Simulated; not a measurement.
# AlH4N: the cost of one run

Computed with an electronic-structure code, Gaussian basis. Level: PBE0-D4/def2-TZVP structures, single points in def2-TZVPP, no counterpoise correction.

Levels: SPW92, PBE-D4, BLYP-D4, r2SCAN-D4, B97M-V, PBE0-D4, B3LYP-D4, r2SCAN0-D4, BHLYP-D4, CAM-B3LYP-D4, wB97X-V, wB97M-V, B2PLYP, PBE-QIDH, RPA on PBE, Hartree-Fock, MP2, CCSD, CCSD(T).

Correlated methods freeze the cores. B3LYP uses VWN-RPA correlation. B2PLYP carries no dispersion term here.

95 further runs of the same task are left out: 1 that didn't finish, 94 set aside as unsound or not needed.

### 1 Starting geometry

The complex: 11 atoms, charge 0, spin multiplicity 1.

Atoms are counted from 1 here; the program's logs count them from 0.

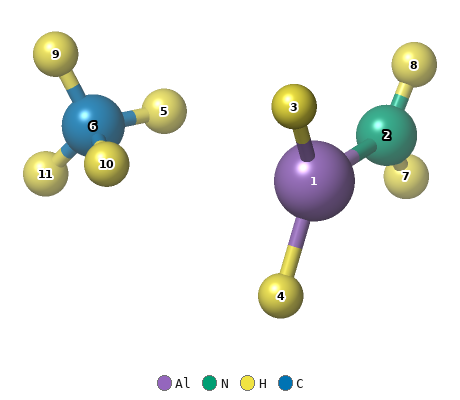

The starting geometry (aluminium purple, nitrogen teal, hydrogen yellow, carbon blue); atoms are numbered from 1 in the order of the file.

Coordinates:

```
Al   -0.0402    0.1993   -1.4243
N     1.3530    1.2252   -1.0541
H     0.2339   -1.3137   -1.8031
H    -1.4716    0.8761   -1.4524
H     0.0774   -0.1433    1.2500
C    -0.7368   -0.8205    1.5194
H     1.3029    2.2067   -0.8343
H     2.3105    0.9133   -1.0412
H    -0.3151   -1.7183    1.9694
H    -1.3207   -1.1070    0.6423
H    -1.3932   -0.3175    2.2284
```

Its parts: AlNH₄ holds atoms 1, 2, 3, 4, 7, 8; CH₄ holds atoms 5, 6, 9, 10, 11. Each part counts its atoms afresh in its own runs.

### 2 Relaxing AlNH₄ alone

relax-a/in.yaml

```yaml
crystal:
  periodic: [false, false, false]
  atoms:
    - {symbol: Al, position_ang: [-0.040191, 0.199284, -1.424335]}
    - {symbol: N, position_ang: [1.353020, 1.225190, -1.054106]}
    - {symbol: H, position_ang: [0.233868, -1.313716, -1.803089]}
    - {symbol: H, position_ang: [-1.471635, 0.876062, -1.452353]}
    - {symbol: H, position_ang: [1.302919, 2.206690, -0.834267]}
    - {symbol: H, position_ang: [2.310462, 0.913260, -1.041214]}
basis:
  gaussian: {orbitals: def2-TZVP}
hamiltonian: {xc: pbe0, dispersion: d4}
relax: {f_tol: 0.005, max_steps: 200}
```

Launch:

```console
dft run in.yaml --threads 2 --pin off --events-out ev --progress --plain --max-ram 4352MiB
```

**Question.** How long does this run take on 2 threads of Arm Neoverse V1, shared host?

About 4.5 s.
